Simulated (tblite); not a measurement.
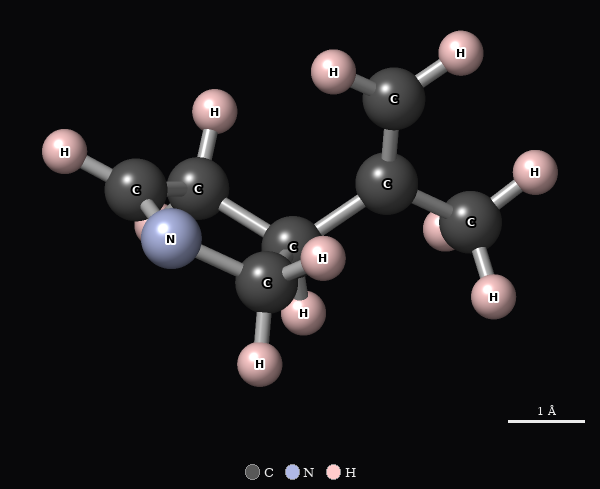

*The input geometry (ball-and-stick view, seen at a tilt).*

Bond lengths as drawn: C–C 1.32 to 1.56 Å, C–H 1.08 to 1.09 Å and C–N 1.26 to 1.44 Å.

## Run report: C7H11N, molecular dynamics (part 1 of 3)

- system: C7H11N
- method: GFN2-xTB Langevin dynamics, gas phase (tblite 0.8.0)

It belongs to a series of runs on one base structure; here: H on C replaced by isopropenyl.

Input:
```
{"job": {"kind": "md", "xc": "GFN2-xTB", "basis": "xTB", "temperature": 200, "steps": 2000, "every": 50}, "charge": 0, "multiplicity": 1}
C      1.261921     0.732978     1.132090
C      1.072132    -0.034286     0.069643
C      2.205286    -0.643463    -0.697076
C     -0.311100    -0.351724    -0.441539
C     -1.128641     0.914800    -0.770370
C     -2.257825     0.833195     0.216053
N     -2.291296    -0.188266     0.947158
C     -1.186445    -1.056868     0.640883
H      2.247763     0.959441     1.500466
H      0.439856     1.159988     1.682047
H      2.115059    -1.729817    -0.697794
H      3.163585    -0.372119    -0.262175
H      2.182513    -0.306899    -1.733736
H     -0.229380    -0.992383    -1.321246
H     -0.552021     1.830724    -0.632119
H     -1.516788     0.910965    -1.790927
H     -3.009494     1.602499     0.300949
H     -0.626857    -1.248340     1.559510
H     -1.588072    -2.011174     0.290720
```

The first line tells a small driver script what to run in tblite; the rest is the geometry in Å.

Command:
```bash
OMP_NUM_THREADS=1 python <driver script> task.json out
```

The program's output:
```
t/fs     T/K      E/eV
    0.0   162.5   -638.93395
   25.0   118.4   -638.66825
   50.0   130.5   -638.64792
   75.0   152.0   -638.66302
  100.0   104.9   -638.44327
  125.0   238.7   -638.65742
  150.0   191.2   -638.51612
  175.0   187.0   -638.52044
  200.0   208.8   -638.62834
  225.0   192.9   -638.61524
  250.0   140.6   -638.45003
  275.0   203.1   -638.65159
  300.0   171.4   -638.59620
  325.0   181.4   -638.55441
  350.0   187.2   -638.56732
  375.0   236.7   -638.53858
  400.0   180.2   -638.40429
  425.0   163.8   -638.51712
  450.0   158.4   -638.52286
  475.0   200.0   -638.51768
  500.0   173.9   -638.38887
  525.0   171.4   -638.33292
  550.0   188.0   -638.37132
  575.0   183.7   -638.40380
  600.0   234.6   -638.46286
  625.0   149.4   -638.50350
  650.0   185.0   -638.54147
  675.0   228.0   -638.60418
  700.0   185.1   -638.61879
  725.0   138.9   -638.56727
  750.0   165.8   -638.61851
  775.0   235.9   -638.57695
  800.0   235.7   -638.52343
  825.0   159.8   -638.52293
  850.0   170.0   -638.56869
  875.0   181.6   -638.50710
  900.0   164.2   -638.54207
  925.0   212.7   -638.52409
  950.0   236.1   -638.54728
  975.0   172.3   -638.41857
 1000.0   122.2   -638.38885
```

Trajectory as extended XYZ (Å, eV, eV/Å), 41 frames, from step=0 to step=40:
```
19
Properties=species:S:1:pos:R:3:forces:R:3 step=0 time_fs=0.0 energy=-638.93395 temperature=162.5
C     1.2619    0.7330    1.1321    0.0013  -0.0040   0.0073
C     1.0721   -0.0343    0.0696   -0.0042   0.0065  -0.0044
C     2.2053   -0.6435   -0.6971    0.0005  -0.0013   0.0037
C    -0.3111   -0.3517   -0.4415   -0.0057  -0.0021  -0.0001
C    -1.1286    0.9148   -0.7704   -0.0048   0.0011  -0.0007
C    -2.2578    0.8332    0.2161    0.0009  -0.0028  -0.0013
N    -2.2913   -0.1883    0.9472    0.0037  -0.0020   0.0013
C    -1.1864   -1.0569    0.6409   -0.0029  -0.0042   0.0021
H     2.2478    0.9594    1.5005    0.0055   0.0009   0.0000
H     0.4399    1.1600    1.6820   -0.0032   0.0007  -0.0067
H     2.1151   -1.7298   -0.6978    0.0028   0.0051  -0.0033
H     3.1636   -0.3721   -0.2622   -0.0020  -0.0004  -0.0018
H     2.1825   -0.3069   -1.7337   -0.0003  -0.0041   0.0030
H    -0.2294   -0.9924   -1.3212    0.0031   0.0025  -0.0028
H    -0.5520    1.8307   -0.6321    0.0027  -0.0008   0.0008
H    -1.5168    0.9110   -1.7909    0.0029  -0.0017   0.0039
H    -3.0095    1.6025    0.3009    0.0027   0.0005  -0.0004
H    -0.6269   -1.2483    1.5595   -0.0023   0.0031  -0.0012
H    -1.5881   -2.0112    0.2907   -0.0006   0.0029   0.0007
19
Properties=species:S:1:pos:R:3:forces:R:3 step=1 time_fs=25.0 energy=-638.66825 temperature=118.4
C     1.3392    0.7594    1.1553   -1.4705  -1.1300  -0.9833
C     1.0782   -0.0421    0.0979    0.3547   0.6602   1.0529
C     2.1959   -0.5986   -0.7335   -0.5440   0.2308  -0.7143
C    -0.3159   -0.4018   -0.3834    0.2811   0.8234  -0.0783
C    -1.1076    0.8973   -0.7206   -0.5449  -0.8048  -0.5422
C    -2.2681    0.8201    0.2544   -0.9260   1.0452  -0.3135
N    -2.3569   -0.2397    0.9246    0.0988   0.2233  -0.1640
C    -1.2226   -1.0948    0.6586    0.3108   0.8769   0.5852
H     2.3325    0.9251    1.4999    0.2395   0.2467   0.0564
H     0.4989    1.1602    1.7303    0.5564  -0.0926  -0.1393
H     2.0424   -1.6759   -0.8630    0.3616   0.2106   0.1108
H     3.1439   -0.3417   -0.2914    0.2957  -0.2773   0.0889
H     2.1736   -0.1427   -1.7516   -0.0578  -0.2827   0.5918
H    -0.1805   -1.0214   -1.2645   -0.2188  -0.1226  -0.1541
H    -0.4591    1.7647   -0.6439   -0.3004   0.1807   0.0057
H    -1.5286    0.8038   -1.7535    0.2942   0.3906   0.6432
H    -3.0909    1.6209    0.3096    1.4231  -1.2423  -0.0380
H    -0.6788   -1.1713    1.5975    0.0695  -0.2697   0.2739
H    -1.5704   -2.0622    0.3744   -0.2228  -0.6663  -0.2819
19
Properties=species:S:1:pos:R:3:forces:R:3 step=2 time_fs=50.0 energy=-638.64792 temperature=130.5
C     1.2916    0.7147    1.2133    0.9652  -0.7189  -0.6713
C     1.0611   -0.0723    0.1676   -0.2274   0.3870  -0.3811
C     2.1735   -0.5470   -0.7548   -0.6642  -0.0625   0.2981
C    -0.3486   -0.3908   -0.3128    0.4932   0.7131  -0.6612
C    -1.1920    0.8955   -0.7081    1.0260  -1.6712  -1.0721
C    -2.3482    0.7551    0.2141    0.2823   0.7045  -0.4215
N    -2.3776   -0.2300    0.9781    0.0081  -0.7042   0.3437
C    -1.2664   -1.0981    0.6926    0.4644  -0.5244   0.3096
H     2.3268    0.9191    1.4774   -0.4092   0.1450   0.1438
H     0.5144    1.0941    1.8169   -0.4570   0.2704   0.4917
H     2.1432   -1.6581   -0.8193    0.3224   0.8216   0.0428
H     3.1286   -0.1426   -0.4221   -0.0167  -0.4699   0.0926
H     1.9977   -0.1266   -1.7491   -0.0692  -0.2201   0.0262
H    -0.2204   -1.0045   -1.2068   -0.1521  -0.1107   0.0090
H    -0.6096    1.7775   -0.5223    0.0814   0.5810   0.0882
H    -1.3894    0.8286   -1.8224   -0.2625   0.3010   1.2575
H    -3.0447    1.5535    0.2757   -0.6872   0.3138   0.1193
H    -0.7279   -1.4008    1.6119   -0.3579   0.3314  -0.2211
H    -1.6170   -2.0203    0.2246   -0.3395  -0.0870   0.2057
19
Properties=species:S:1:pos:R:3:forces:R:3 step=3 time_fs=75.0 energy=-638.66302 temperature=152.0
C     1.2246    0.5742    1.3030    0.4396   0.3589  -0.2455
C     1.0151   -0.0372    0.1574   -0.2277  -0.7110  -1.1797
C     2.1264   -0.4745   -0.7759   -0.3201   0.4711   0.7021
C    -0.3495   -0.4022   -0.3897   -0.7488  -0.0196   0.9309
C    -1.1936    0.8808   -0.6655    1.2730  -0.3984  -1.2027
C    -2.3440    0.7626    0.2328   -0.0419  -1.1216   0.4546
N    -2.3868   -0.2465    0.9979    0.2841  -0.1386  -0.5793
C    -1.2755   -1.1271    0.6993    0.9047   0.1508  -0.3489
H     2.2513    0.8340    1.5422   -0.4113   0.0210   0.3770
H     0.4048    0.9118    1.9049    0.1029   0.0054   0.3163
H     2.1415   -1.5678   -0.7430    0.3791   0.2809  -0.2431
H     3.0546   -0.0057   -0.4553    0.1693  -0.4535   0.0316
H     1.9248   -0.1044   -1.7762   -0.0986  -0.2402  -0.1486
H    -0.2394   -1.0615   -1.2735   -0.1464   0.5125   0.3988
H    -0.6363    1.8023   -0.4753    0.0762  -0.0605   0.1770
H    -1.4503    0.9223   -1.7286   -0.3324   0.0247   0.0661
H    -3.1213    1.4718    0.1538   -0.6823   0.5989   0.4130
H    -0.6616   -1.3704    1.5784   -0.3505   0.3028   0.0856
H    -1.6225   -2.1044    0.3293   -0.2688   0.4164  -0.0053
19
Properties=species:S:1:pos:R:3:forces:R:3 step=4 time_fs=100.0 energy=-638.44327 temperature=104.9
C     1.2133    0.4646    1.2811   -2.5400  -0.2317   0.5219
C     0.9967   -0.1409    0.1211    0.0019   0.7047   0.1346
C     2.1223   -0.4962   -0.7598    1.0390  -0.4143   0.9816
C    -0.3775   -0.4310   -0.4178   -0.1446  -0.0050   1.5475
C    -1.1809    0.8648   -0.7115    0.8097  -0.0409  -0.0546
C    -2.3127    0.7559    0.2619   -1.2705  -0.6057   0.6810
N    -2.3765   -0.3408    0.9251   -1.0632   2.2661  -0.2678
C    -1.2546   -1.1274    0.7143    1.1844  -0.7070  -0.9335
H     2.1674    0.6883    1.6969    0.1010   0.1127   0.1091
H     0.2526    0.6395    1.8679    1.7523   0.2168  -0.3207
H     2.2312   -1.5872   -0.7014    0.1448   0.2583  -0.5358
H     3.0219   -0.0308   -0.3503    0.1540  -0.2608  -0.0378
H     2.0176   -0.1115   -1.7398   -0.3060  -0.0803  -1.0632
H    -0.2770   -1.1171   -1.2367   -0.1645  -0.0486  -0.6448
H    -0.5800    1.7761   -0.5497   -0.1195  -0.2921   0.2458
H    -1.4418    0.9100   -1.7674   -0.5520  -0.0814   0.0324
H    -3.1025    1.5460    0.4339    1.0510  -1.0133  -0.4017
H    -0.7118   -1.2080    1.6475    0.3098   0.1958   0.4154
H    -1.4811   -2.1734    0.4973   -0.3875   0.0267  -0.4094
19
Properties=species:S:1:pos:R:3:forces:R:3 step=5 time_fs=125.0 energy=-638.65742 temperature=238.7
C     1.2104    0.3533    1.3035    1.8167  -0.5513  -1.2503
C     1.0412   -0.2282    0.1234   -0.4287  -0.0477  -0.7990
C     2.1790   -0.6127   -0.8230   -0.8631   0.1367   0.8187
C    -0.3822   -0.4983   -0.4011    1.1118  -0.3522   0.7313
C    -1.1806    0.7784   -0.6678   -0.0759  -0.2932  -1.0448
C    -2.3577    0.6445    0.2538    0.1481   0.6401   0.0958
N    -2.3738   -0.3748    0.9840    0.1006  -0.3059  -0.0800
C    -1.2218   -1.1864    0.6900   -0.5230  -1.2142   0.2652
H     2.2653    0.4982    1.5796   -0.8930   0.2428   0.4393
H     0.3838    0.6294    1.8838   -0.4192   0.3814   0.8299
H     2.1650   -1.7039   -0.9218   -0.0151   0.3173  -0.4134
H     3.1424   -0.3336   -0.4095    0.0165   0.1130   0.0136
H     2.0099   -0.0757   -1.7613    0.1628  -0.4707   0.0485
H    -0.3404   -1.1957   -1.2484    0.0781   0.5076  -0.0779
H    -0.6223    1.6936   -0.5383    0.2022   0.2585   0.4199
H    -1.4533    0.7732   -1.7259   -0.4524   0.1440  -0.0148
H    -3.0938    1.4342    0.3747    0.0677  -0.2433  -0.1571
H    -0.6886   -1.3793    1.6213    0.1361   0.2174   0.1057
H    -1.5364   -2.2030    0.3638   -0.1702   0.5198   0.0694
19
Properties=species:S:1:pos:R:3:forces:R:3 step=6 time_fs=150.0 energy=-638.51612 temperature=191.2
C     1.2531    0.2660    1.2734    0.5279  -0.0945  -0.8577
C     1.0703   -0.2375    0.0791   -1.3369  -1.4977  -1.1364
C     2.1985   -0.7138   -0.8252   -0.6201   0.9271   0.0737
C    -0.3502   -0.5914   -0.4071    0.4430   0.3576  -0.3658
C    -1.2203    0.7080   -0.6639    1.3549  -1.1303   0.0760
C    -2.3405    0.5207    0.2563    0.4189  -0.7250   0.2352
N    -2.3295   -0.4891    0.9916    0.0310  -1.0996   0.4527
C    -1.2071   -1.3598    0.6758   -0.2686   0.5461  -1.0105
H     2.2603    0.4299    1.4706    1.3437   0.5240   1.1168
H     0.4981    0.5463    1.9330   -0.8221   0.3687   0.7556
H     2.0686   -1.7706   -1.0399   -0.0923   0.0635  -0.2382
H     3.1603   -0.5993   -0.3305   -0.0099   0.1837  -0.1209
H     2.1587   -0.0966   -1.7549    0.2106  -0.6842   0.5595
H    -0.2121   -1.2000   -1.3357   -0.4741   0.4645   0.6151
H    -0.6951    1.6212   -0.4301    0.3781   0.2679   0.0978
H    -1.5829    0.7833   -1.6584   -0.1791  -0.0199  -1.0714
H    -3.1426    1.1793    0.2334   -1.2148   1.0796   0.3385
H    -0.6313   -1.6193    1.5468    0.1515   0.0824   0.4291
H    -1.6358   -2.3003    0.2804    0.1582   0.3860   0.0508
19
Properties=species:S:1:pos:R:3:forces:R:3 step=7 time_fs=175.0 energy=-638.52044 temperature=187.0
C     1.2740    0.2335    1.1891   -1.1284   1.2760   2.0389
C     1.0582   -0.3978    0.0771   -1.3207  -0.2340  -0.4829
C     2.1484   -0.7534   -0.8039    1.9373  -0.3425   0.0496
C    -0.3215   -0.6813   -0.4245   -0.8484  -0.0231  -0.8938
C    -1.2014    0.5714   -0.7327    0.1149   0.1696   0.9448
C    -2.3012    0.4563    0.2977   -0.4706  -0.9666   0.7909
N    -2.3413   -0.6267    0.9791    0.6035   1.4427  -1.0215
C    -1.2036   -1.4288    0.6084    0.5082  -0.2388   0.9610
H     2.2573    0.4328    1.5778   -0.1456   0.1062   0.1042
H     0.3725    0.6048    1.7374    1.1892  -0.3087  -0.1091
H     2.1654   -1.7499   -1.2211   -0.4054  -0.1874  -0.1693
H     3.0650   -0.6606   -0.2091    0.1511   0.0172  -0.3286
H     2.1812   -0.0125   -1.5794    0.1494   0.1682  -0.7010
H    -0.1480   -1.2848   -1.3232   -0.5501  -0.0157  -0.0178
H    -0.6414    1.4617   -0.4531    0.1365   0.2944  -0.3765
H    -1.6350    0.6894   -1.7337    0.3689  -0.2699   0.2003
H    -3.0130    1.2598    0.5217    0.2837  -0.4306  -0.3592
H    -0.6047   -1.5913    1.5431   -0.5049  -0.1093  -0.5819
H    -1.5520   -2.3850    0.2445   -0.0686  -0.3477  -0.0480
19
Properties=species:S:1:pos:R:3:forces:R:3 step=8 time_fs=200.0 energy=-638.62834 temperature=208.8
C     1.1739    0.2409    1.1871    0.4544  -0.1186  -0.2612
C     1.0117   -0.4384    0.0540    0.0617  -0.3817  -0.2516
C     2.1695   -0.8241   -0.8613   -0.9057  -1.1287   0.8373
C    -0.3830   -0.8197   -0.4681    0.9325   0.9985  -0.1506
C    -1.1185    0.5139   -0.7220   -1.9883  -0.3788  -0.2216
C    -2.2301    0.4161    0.3414    0.1856   1.4278  -0.3511
N    -2.2898   -0.6491    0.9859   -0.5393   0.1166   0.2648
C    -1.2630   -1.5308    0.5728    0.8418  -0.4821   0.6505
H     2.1520    0.5964    1.5084   -0.2348  -0.2838  -0.1397
H     0.3748    0.5026    1.8603   -0.1481  -0.0369  -0.2032
H     2.0189   -1.8329   -1.2959   -0.0307   0.4657   0.3752
H     3.1110   -0.8147   -0.3550    0.4521  -0.0423   0.5365
H     2.2620   -0.1597   -1.6664   -0.1264   1.0424  -1.1633
H    -0.2908   -1.4030   -1.3828    0.0372  -0.0530   0.0268
H    -0.4680    1.3839   -0.6916   -0.2289  -0.0043   0.1709
H    -1.7548    0.5585   -1.6539    0.9889  -0.1681   0.3654
H    -2.9814    1.2106    0.4860    0.5860  -0.4517  -0.0682
H    -0.6604   -1.7938    1.4718   -0.3722  -0.1661  -0.4853
H    -1.7401   -2.4119    0.1576    0.0339  -0.3550   0.0685
19
Properties=species:S:1:pos:R:3:forces:R:3 step=9 time_fs=225.0 energy=-638.61524 temperature=192.9
C     1.0943    0.2376    1.1725    1.0729  -0.6838  -0.6692
C     0.9860   -0.4959    0.0586   -0.3527   0.6937   0.8753
C     2.1205   -0.8770   -0.8406   -0.1753  -0.1058  -0.4140
C    -0.3972   -0.8284   -0.4445    0.7352   0.0839  -0.9355
C    -1.1494    0.4852   -0.6863   -1.2146  -0.3817  -0.3113
C    -2.2395    0.3958    0.3746    1.8764   0.8444  -1.2089
N    -2.2429   -0.6443    1.0360   -1.1299  -1.6476   0.7204
C    -1.3232   -1.6189    0.4988   -0.2312   0.7066  -0.2965
H     2.0598    0.5312    1.5432    0.2595   0.0261  -0.0523
H     0.3077    0.5344    1.8166   -0.7152  -0.0303   0.0629
H     1.9939   -1.9250   -1.1182    0.1100  -0.0430   0.0290
H     3.0941   -0.7625   -0.3698   -0.1056   0.1776  -0.0437
H     2.0833   -0.3095   -1.7996    0.0583  -0.1783   0.7387
H    -0.2880   -1.3519   -1.3975   -0.0271  -0.1744   0.0339
H    -0.5504    1.3755   -0.5712    0.1549   0.1801   0.0228
H    -1.6368    0.5004   -1.6730    0.1821   0.0955   0.1148
H    -2.7723    1.2673    0.5781   -1.0596   0.8764   0.4890
H    -0.8573   -2.0469    1.3544    0.6761  -0.5815   0.4708
H    -1.8502   -2.3896   -0.0803   -0.1143   0.1420   0.3739
19
Properties=species:S:1:pos:R:3:forces:R:3 step=10 time_fs=250.0 energy=-638.45003 temperature=140.6
C     1.1695    0.1750    1.1266   -1.0594   1.6897   2.8103
C     0.9613   -0.5405    0.0652   -0.9516  -0.2838  -1.1827
C     2.0814   -0.9587   -0.7524    1.4977  -0.1730  -1.5272
C    -0.4126   -0.8233   -0.5270    0.6494  -0.1515   0.7215
C    -1.1669    0.4798   -0.6819   -0.7822   0.6834   1.3460
C    -2.1721    0.4111    0.4749   -0.1589  -0.9253  -0.5089
N    -2.2505   -0.7128    1.0667    0.4402   1.0279  -0.6256
C    -1.2542   -1.6376    0.5167   -2.2498   0.4413  -1.8867
H     2.1231    0.4054    1.6071   -0.2728  -0.2459  -0.5981
H     0.3111    0.6138    1.7118    0.8789  -0.6499  -0.5793
H     2.1971   -2.0323   -0.8059   -0.1705  -0.3882  -0.1247
H     3.0026   -0.5805   -0.3063    0.0804   0.0755  -0.3190
H     1.9756   -0.5793   -1.8123    0.1912  -0.3228   1.0559
H    -0.3135   -1.3043   -1.5077    0.0040  -0.2451   0.4295
H    -0.5632    1.3538   -0.4209    0.1700  -0.0105  -0.6080
H    -1.6733    0.6022   -1.6348    0.0056   0.0863  -0.0236
H    -2.7845    1.2949    0.6788    0.1383  -0.6579   0.1989
H    -0.7705   -2.0438    1.3558    0.9954  -0.5770   0.6974
H    -1.8377   -2.4459   -0.0314    0.5941   0.6268   0.7244
19
Properties=species:S:1:pos:R:3:forces:R:3 step=11 time_fs=275.0 energy=-638.65159 temperature=203.1
C     1.1469    0.1890    1.1707    0.0576  -0.0027  -0.2559
C     1.0096   -0.4870    0.0430   -0.0307  -1.1311  -0.3665
C     2.1672   -1.1243   -0.7221   -0.7628  -0.3912   0.4824
C    -0.3944   -0.8007   -0.4944    1.3290   0.1500   0.4493
C    -1.1925    0.4983   -0.6380   -0.9530  -0.6832   0.7139
C    -2.1483    0.3562    0.5269   -0.7469  -1.3389  -0.0010
N    -2.2072   -0.7965    1.0811    0.4404   1.3759  -0.4450
C    -1.1905   -1.6731    0.5263   -0.8953   0.1295  -0.3605
H     2.0869    0.5136    1.5447    0.6007  -0.1245   0.1841
H     0.3163    0.4935    1.7678   -0.4096   0.2275  -0.0193
H     2.2038   -2.2392   -0.6073   -0.2781   0.9222   0.1616
H     3.1143   -0.7320   -0.3996    0.2904   0.1859   0.1135
H     2.0223   -0.9415   -1.7703    0.0983   0.1576  -0.5181
H    -0.3240   -1.2570   -1.4725    0.1441  -0.4432  -0.0855
H    -0.6327    1.4183   -0.5676    0.2127   0.0914  -0.2340
H    -1.8022    0.4324   -1.5472    0.1417   0.4429   0.0337
H    -2.9114    1.1063    0.7181    0.3302  -0.1304   0.2532
H    -0.6033   -2.1030    1.3544   -0.0820   0.1920  -0.4580
H    -1.7576   -2.4900    0.0138    0.5135   0.3704   0.3518
19
Properties=species:S:1:pos:R:3:forces:R:3 step=12 time_fs=300.0 energy=-638.59620 temperature=171.4
C     1.2243    0.2184    1.1725    1.6579  -1.0412  -1.2553
C     1.0888   -0.5107    0.0575   -1.0443  -0.0076   1.0852
C     2.1892   -1.2549   -0.6347    0.4523  -0.4015   0.3778
C    -0.3254   -0.7870   -0.4640    0.7617   0.3608  -0.4281
C    -1.2076    0.4611   -0.5583   -0.6551   0.3852   0.2196
C    -2.2038    0.2464    0.5836    0.4719   1.9414  -0.6292
N    -2.1499   -0.8461    1.1567    0.3350  -1.2931   0.2999
C    -1.1321   -1.6546    0.5189    0.0650  -0.2715   0.9081
H     2.2307    0.2369    1.5728   -0.1455   0.4199   0.2115
H     0.4836    0.7885    1.6510   -0.6820   0.2132   0.3382
H     2.1058   -2.3552   -0.4970   -0.0029   0.6149   0.2589
H     3.2302   -0.9460   -0.3500   -1.1251  -0.1535  -0.1829
H     2.0229   -1.1137   -1.6883    0.3277   0.2151  -0.5517
H    -0.2244   -1.2729   -1.4472   -0.2091   0.0588   0.2702
H    -0.7228    1.4418   -0.4000    0.0121  -0.5677  -0.3820
H    -1.7363    0.4213   -1.5188    0.0043   0.4476   0.1926
H    -2.7895    1.0737    0.9834   -0.1266  -0.3255  -0.3474
H    -0.4998   -2.0421    1.3195    0.0964  -0.1019   0.0544
H    -1.6299   -2.4930    0.0698   -0.1938  -0.4933  -0.4400
```

Run time: the tblite run behind this (19 atoms in its input) took 39 s (wall time) on one thread of Intel Xeon at 2.5 GHz, with a peak memory of 0.18 GiB. The host was shared, so the time is rough.
